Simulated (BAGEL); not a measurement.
**HF/3-21G (density fitting with qzvpp-jkfit) run of [C3H3]− (SMILES [C-]#CC)**

Aim: the energy change on altering one bond length of [C3H3]− at HF/3-21G (density fitting with qzvpp-jkfit), from 2 runs. 

The calculation is run with BAGEL 1.2.2.

5 further runs of the same task are left out: 5 that didn't finish.

**1. The system as given**

[C3H3]− has 6 atoms, charge -1, and is taken as a singlet. As SMILES, `[C-]#CC`. The shape is that of a GFN2-xTB optimisation.

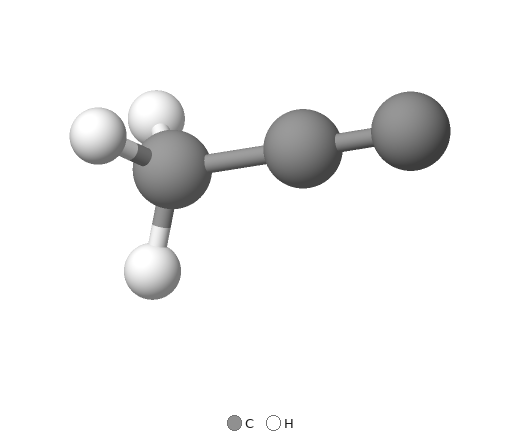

The structure, seen from a chosen angle (carbon grey, hydrogen white).

**2. A single-point energy at HF/3-21G (density fitting with qzvpp-jkfit)**

input.json

```json
{ "bagel": [

{
  "title": "molecule",
  "basis": "3-21g",
  "df_basis": "qzvpp-jkfit",
  "angstrom": true,
  "geometry": [
    { "atom": "C", "xyz": [       0.201240,      -1.998200,       0.964310 ] },
    { "atom": "C", "xyz": [       0.087170,      -0.896470,       0.432920 ] },
    { "atom": "C", "xyz": [      -0.044280,       0.441560,      -0.213210 ] },
    { "atom": "H", "xyz": [      -0.895410,       0.483420,      -0.921810 ] },
    { "atom": "H", "xyz": [       0.860510,       0.720060,      -0.789080 ] },
    { "atom": "H", "xyz": [      -0.209240,       1.249630,       0.526870 ] }
  ]
},

{
  "title": "hf",
  "charge": -1
},

{
  "title": "print",
  "file": "orbitals.molden",
  "orbitals": true
}

]}
```

Command:

```
$ BAGEL_NUM_THREADS=1 BAGEL input.json > input.out
```

What it wrote:

```text
* using 1 threads per process

  ===============================================================
  ===============================================================

  *** Geometry ***

  { "atom" : "C", "xyz" : [      0.380288,     -3.776051,      1.822282 ] },
  { "atom" : "C", "xyz" : [      0.164727,     -1.694083,      0.818100 ] },
  { "atom" : "C", "xyz" : [     -0.083677,      0.834427,     -0.402909 ] },
  { "atom" : "H", "xyz" : [     -1.692080,      0.913531,     -1.741968 ] },
  { "atom" : "H", "xyz" : [      1.626128,      1.360716,     -1.491145 ] },
  { "atom" : "H", "xyz" : [     -0.395406,      2.361458,      0.995640 ] },

  Number of auxiliary basis functions:      279

  Since a DF basis is specified, we compute 2- and 3-index integrals:
    o Being stored without compression. Storage requirement is 0.002 GB

  Number of basis functions:       33
  Number of electrons      :       21

    * METHOD: MOLECULE                             0.05

  *** RHF ***

  === Nuclear Repulsion ===
    52.0465407337

      * DIIS with orbital gradients will be used.

  === RHF iteration (3-21g) ===
      0       -114.46150644          0.02803859           0.00
      1       -114.55864684          0.00985709           0.00
      2       -114.56952212          0.00393105           0.00
      3       -114.57128135          0.00153226           0.00
      4       -114.57157623          0.00021492           0.00
      5       -114.57159032          0.00004215           0.00
      6       -114.57159063          0.00001499           0.00
      7       -114.57159066          0.00000325           0.00
      8       -114.57159066          0.00000051           0.00
      9       -114.57159066          0.00000017           0.00
     10       -114.57159066          0.00000009           0.00
     11       -114.57159066          0.00000002           0.00
     12       -114.57159066          0.00000001           0.00
    * SCF iteration converged.

    * Permanent dipole moment:
           (    0.225693,    -2.261153,     1.091352) a.u.

    * METHOD: HF                                   0.09

    * METHOD: PRINT                                0.00

  ===============================================================
```

Run time: 0.26 s. Hardware: 1 thread of Arm Neoverse V1, shared host.

**3. The distorted shape, same level**

job.json

```json
{ "bagel" : [

{
  "title" : "molecule",
  "basis" : "3-21g",
  "df_basis" : "qzvpp-jkfit",
  "angstrom" : true,
  "geometry" : [
    { "atom" : "C", "xyz" : [       0.626788,      -2.019129,       1.318596 ] },
    { "atom" : "C", "xyz" : [       0.512718,      -0.917399,       0.787206 ] },
    { "atom" : "C", "xyz" : [       0.381268,       0.420631,       0.141076 ] },
    { "atom" : "H", "xyz" : [      -0.895410,       0.483420,      -0.921810 ] },
    { "atom" : "H", "xyz" : [       1.286058,       0.699131,      -0.434794 ] },
    { "atom" : "H", "xyz" : [       0.216308,       1.228701,       0.881156 ] }
  ]
},

{ "title" : "hf", "charge" : -1 },

{ "title" : "print", "file" : "orbitals.molden", "orbitals" : true }

]}
```

Command:

```
$ BAGEL_NUM_THREADS=1 BAGEL job.json > job.out
```

What it wrote:

```text
* using 1 threads per process

  ===============================================================
  ===============================================================

  *** Geometry ***

  { "atom" : "C", "xyz" : [      1.184458,     -3.815601,      2.491785 ] },
  { "atom" : "C", "xyz" : [      0.968897,     -1.733633,      1.487604 ] },
  { "atom" : "C", "xyz" : [      0.720492,      0.794877,      0.266595 ] },
  { "atom" : "H", "xyz" : [     -1.692080,      0.913531,     -1.741968 ] },
  { "atom" : "H", "xyz" : [      2.430297,      1.321166,     -0.821642 ] },
  { "atom" : "H", "xyz" : [      0.408763,      2.321908,      1.665144 ] },

  Number of auxiliary basis functions:      279

  Since a DF basis is specified, we compute 2- and 3-index integrals:
    o Being stored without compression. Storage requirement is 0.002 GB

  Number of basis functions:       33
  Number of electrons      :       21

    * METHOD: MOLECULE                             0.05

  *** RHF ***

  === Nuclear Repulsion ===
    50.6152943919

      * DIIS with orbital gradients will be used.

  === RHF iteration (3-21g) ===
      0       -114.37100400          0.02875737           0.00
      1       -114.47755609          0.01116808           0.00
      2       -114.49271857          0.00403619           0.00
      3       -114.49468012          0.00183516           0.00
      4       -114.49508314          0.00025312           0.00
      5       -114.49510133          0.00005067           0.00
      6       -114.49510189          0.00002394           0.00
      7       -114.49510200          0.00001251           0.00
      8       -114.49510207          0.00000495           0.00
      9       -114.49510208          0.00000209           0.00
     10       -114.49510208          0.00000078           0.00
     11       -114.49510208          0.00000022           0.00
     12       -114.49510208          0.00000007           0.00
     13       -114.49510208          0.00000002           0.00
     14       -114.49510208          0.00000001           0.00
    * SCF iteration converged.

    * Permanent dipole moment:
           (   -0.179468,    -2.018512,     0.664665) a.u.

    * METHOD: HF                                   0.09

    * METHOD: PRINT                                0.00

  ===============================================================
```

Wall time 0.26 s (1 thread of Arm Neoverse V1, shared host).

**4. What came out**

At HF/3-21G (density fitting with qzvpp-jkfit):

```
                                                              quantity          value
                                             first shape: total energy  -114.57159 Eh
                                              first shape: HOMO energy       -2.23 eV
                                              first shape: LUMO energy       12.48 eV
    first shape: HOMO–LUMO gap (to an unbound level, set by the basis)       14.71 eV
                                         distorted shape: total energy  -114.49510 Eh
                                          distorted shape: HOMO energy       -2.48 eV
                                          distorted shape: LUMO energy        9.01 eV
distorted shape: HOMO–LUMO gap (to an unbound level, set by the basis)       11.48 eV
     energy change with the C3–H4 bond stretched from 1.108 to 1.662 Å       2.081 eV
```

With the C3–H4 bond stretched from 1.108 to 1.662 Å the energy rises by 2.08 eV (201 kJ/mol). The first shape isn't relaxed at this level, so the change isn't measured from a minimum.
